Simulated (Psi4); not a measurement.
# OMP2/cc-pVTZ (density fitting for correlation) run of NaLi (lithium sodium)

What is the energy change on altering one bond length of NaLi (lithium sodium) at OMP2/cc-pVTZ (density fitting for correlation)? 

The calculation is run with Psi4 1.11.

**1. The molecule**

NaLi has 2 atoms, charge 0, and is taken as a singlet. As SMILES, `[Li][Na]`. Geometry: the measured bond length.

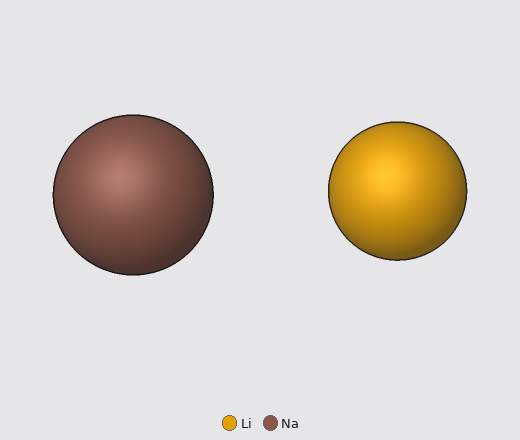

Viewed from a chosen angle; lithium amber, sodium brown.

**2. The energy at OMP2/cc-pVTZ (density fitting for correlation)**

Input file run.py:

```python
import numpy as np
from ase.calculators.psi4 import Psi4
from ase import Atoms

atoms = Atoms(['Li', 'Na'], positions=[
    [0.000000, 0.000000, 0.000000],
    [0.000000, 0.000000, 2.810000],
])
calc = Psi4(atoms=atoms, method='omp2', basis='cc-pVTZ', memory='1600MB', num_threads=1, charge=0, multiplicity=1, label='calc', reference='rhf')
calc.psi4.set_options({'puream': True, 'e_convergence': 1e-09, 'd_convergence': 1e-08, 'scf_type': 'pk', 'num_frozen_docc': 1})
atoms.calc = calc

print(f'energy: {atoms.get_potential_energy():.6f} eV')
```

Started as:

```console
$ python run.py
```

calc.dat:

```text
[...]
  Running in c1 symmetry.
[...]
  Nuclear repulsion =    6.214536637761565
[...]
  Multiplicity = 1
[...]
  Nalpha       = 7
  Nbeta        = 7
[...]
    Number of basis functions: 64
[...]
   @RHF iter   1:  -169.28744710537919   -2.03567e-01   8.01655e-04 DIIS/ADIIS
[...]
   @RHF iter   8:  -169.29194521672588   -2.31637e-11   5.74118e-09 DIIS
[...]
    Orbital Energies [Eh]
    ---------------------
    Doubly Occupied:
       1A    -40.461455     2A     -2.782009     3A     -2.456604
       4A     -1.503112     5A     -1.502552     6A     -1.502552
       7A     -0.174898
[...]
  @RHF Final Energy:  -169.29194521672588
   => Energetics <=
    Nuclear Repulsion Energy =              6.2145366377615652
    One-Electron Energy =                -250.2466014193302328
    Two-Electron Energy =                  74.7401195648427574
    Total Energy =                       -169.2919452167259067
[...]
 Multipole Moments:
 ------------------------------------------------------------------------------------
     Multipole            Electronic (a.u.)      Nuclear  (a.u.)        Total (a.u.)
 ------------------------------------------------------------------------------------
 L = 1.  Multiply by 2.5417464519 to convert [e a0] to [Debye]
 Dipole X            :          0.0000000            0.0000000            0.0000000
 Dipole Y            :         -0.0000000            0.0000000           -0.0000000
 Dipole Z            :         -1.2036312            1.4523474            0.2487162
 Magnitude           :                                                    0.2487162
[...]
	Warning: cc_lambda option is changed to TRUE
	For this residual convergence, default PCG convergence is:     1.00e-07
[...]
	DF-MP2 Total Energy (a.u.)         :  -169.33654264255867
[...]
	DF-MP2 Total Energy (a.u.)         :  -169.33698197104337
[...]
	DF-OMP2 Total Energy (a.u.)        :  -169.33698197104337
[...]
```

Standard output:

```text
energy: -4607.893985 eV
```

Wall time 7.2 s (1 thread of Intel Xeon Platinum 8488C (Sapphire Rapids), shared host); peak memory 0.78 GiB.

**3. The distorted shape**

Input file run.py:

```python
import psi4

psi4.set_memory('1600 MB')
psi4.set_num_threads(1)
psi4.core.set_output_file('run.log', False)

geom = psi4.geometry("""
0 1
Li     0.000000     0.000000    -3.372000
Na     0.000000     0.000000     2.810000
units angstrom
symmetry c1
""")

psi4.set_options(dict(puream=True, e_convergence=1e-09, d_convergence=1e-08, scf_type='pk', num_frozen_docc=1))

e = psi4.energy('omp2/cc-pVTZ', molecule=geom)
print('E =', round(e, 9))
for k, v in sorted(psi4.core.scalar_variables().items()):
    print(f'{k:45s} {v:18.10f}')
```

Started as:

```console
$ python run.py
```

run.log:

```text
[...]
  Running in c1 symmetry.
[...]
  Nuclear repulsion =    2.824789380800712
[...]
  Multiplicity = 1
[...]
  Nalpha       = 7
  Nbeta        = 7
[...]
    Number of basis functions: 64
[...]
   @RHF iter   1:  -169.23767924727269   -1.75062e-01   4.06372e-04 ADIIS/DIIS
[...]
   @RHF iter   8:  -169.24203055622439   -3.02975e-11   5.17981e-09 DIIS
[...]
    Orbital Energies [Eh]
    ---------------------
    Doubly Occupied:
       1A    -40.513525     2A     -2.829398     3A     -2.500738
       4A     -1.551207     5A     -1.551207     6A     -1.550879
       7A     -0.132295
[...]
  @RHF Final Energy:  -169.24203055622439
   => Energetics <=
    Nuclear Repulsion Energy =              2.8247893808007118
    One-Electron Energy =                -242.8751401129013630
    Two-Electron Energy =                  70.8083201758762470
    Total Energy =                       -169.2420305562243925
[...]
 Multipole Moments:
 ------------------------------------------------------------------------------------
     Multipole            Electronic (a.u.)      Nuclear  (a.u.)        Total (a.u.)
 ------------------------------------------------------------------------------------
 L = 1.  Multiply by 2.5417464519 to convert [e a0] to [Debye]
 Dipole X            :          0.0000000            0.0000000            0.0000000
 Dipole Y            :         -0.0000000            0.0000000           -0.0000000
 Dipole Z            :         -2.5436210            3.1951643            0.6515433
 Magnitude           :                                                    0.6515433
[...]
	Warning: cc_lambda option is changed to TRUE
	For this residual convergence, default PCG convergence is:     1.00e-07
[...]
	DF-MP2 Total Energy (a.u.)         :  -169.29131811553961
[...]
	DF-MP2 Total Energy (a.u.)         :  -169.29462307866038
[...]
	DF-OMP2 Total Energy (a.u.)        :  -169.29462307871319
[...]
```

Standard output:

```text
E = -169.294623079
CURRENT CORRELATION ENERGY                         -0.0525925225
CURRENT ENERGY                                   -169.2946230787
CURRENT REFERENCE ENERGY                         -169.2420305562
DD SOLVATION ENERGY                                 0.0000000000
HF KINETIC ENERGY                                 169.1535210744
HF POTENTIAL ENERGY                              -338.3955516306
HF TOTAL ENERGY                                  -169.2420305562
HF VIRIAL RATIO                                     2.0005232494
MP2 CORRELATION ENERGY                             -0.0492875593
MP2 DOUBLES ENERGY                                 -0.0492875593
MP2 SINGLES ENERGY                                  0.0000000000
MP2 TOTAL ENERGY                                 -169.2913181155
NUCLEAR REPULSION ENERGY                            2.8247893808
OMP2 CORRELATION ENERGY                            -0.0525925225
OMP2 REFERENCE CORRECTION ENERGY                    0.0043292807
OMP2 TOTAL ENERGY                                -169.2946230787
ONE-ELECTRON ENERGY                              -242.8751401129
PCM POLARIZATION ENERGY                             0.0000000000
PE ENERGY                                           0.0000000000
SCF ITERATION ENERGY                             -169.2420305562
SCF ITERATIONS                                      8.0000000000
SCF TOTAL ENERGY                                 -169.2420305562
SCS(N)-MP2 CORRELATION ENERGY                     169.2420305562
SCS(N)-MP2 TOTAL ENERGY                             0.0000000000
SCS(N)-OMP2 CORRELATION ENERGY                    169.2420305562
SCS(N)-OMP2 TOTAL ENERGY                            0.0000000000
SCS-MP2 CORRELATION ENERGY                        169.2420305562
SCS-MP2 TOTAL ENERGY                                0.0000000000
SCS-OMP2 CORRELATION ENERGY                       169.2420305562
SCS-OMP2 TOTAL ENERGY                               0.0000000000
SOS-MP2 CORRELATION ENERGY                        169.2420305562
SOS-MP2 TOTAL ENERGY                                0.0000000000
SOS-OMP2 CORRELATION ENERGY                       169.2420305562
SOS-OMP2 TOTAL ENERGY                               0.0000000000
TWO-ELECTRON ENERGY                                70.8083201759
```

Run time: 7.5 s. Hardware: 1 thread of Intel Xeon Platinum 8488C (Sapphire Rapids), shared host; peak memory 0.74 GiB.

**4. Results**

Level: OMP2/cc-pVTZ (density fitting for correlation), 1 core orbital frozen.

| quantity | value |
| --- | --- |
| first shape: total energy | -169.33698 Eh |
| first shape: HOMO energy (Hartree–Fock orbitals) | -4.76 eV |
| first shape: LUMO energy (Hartree–Fock orbitals) | 0.13 eV |
| first shape: HOMO–LUMO gap (Hartree–Fock orbitals) | 4.89 eV |
| first shape: correlation energy (1 core orbital frozen) | -45.0 mEh |
| distorted shape: total energy | -169.29462 Eh |
| distorted shape: HOMO energy (Hartree–Fock orbitals) | -3.60 eV |
| distorted shape: LUMO energy (Hartree–Fock orbitals) | -0.94 eV |
| distorted shape: HOMO–LUMO gap (Hartree–Fock orbitals) | 2.66 eV |
| distorted shape: correlation energy (1 core orbital frozen) | -52.6 mEh |
| energy change with the Li1–Na2 bond stretched from 2.810 to 6.182 Å | 1.153 eV |

**Reading.** One bond (distorted shape) is far stretched, which a spin-restricted single reference describes badly; perturbation theory on it can break down and give far too much correlation. With the Li1–Na2 bond stretched from 2.810 to 6.182 Å the energy rises by 1.15 eV (27 kcal/mol). The first shape isn't relaxed at this level, so the change isn't measured from a minimum. A restricted reference can't describe the breaking bond well at this length.
